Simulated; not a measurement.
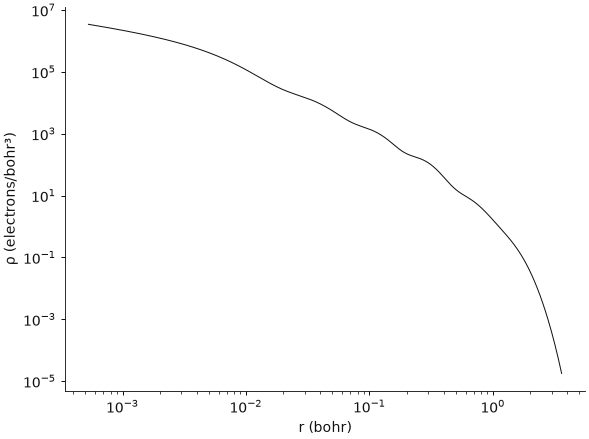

System: the americium ion Am⁹⁺, configuration [Xe] 4f14 5d10 5f3 6s2 6p3 (open shells shared over both j by 2j + 1). Method: Dirac Kohn-Sham, PBEsol, spin-unpolarised, spherical densities, point nucleus; computed with the in-house radial solver.

The plot shows the electron density ρ(r) on a logarithmic scale.

Question: What does the plot show?

Answer: The density falls from 3.5×10⁶ electrons/bohr³ at the inner end (r = 0.00053 bohr) to 0.001 at r = 2.79 bohr, a common measure of the size of an atom or ion. The steps in the slope mark the shells; the radial density has its minima at 0.017, 0.071 and 0.20 bohr.

The run behind this took 0.3 s of wall time on one thread (processor not recorded).
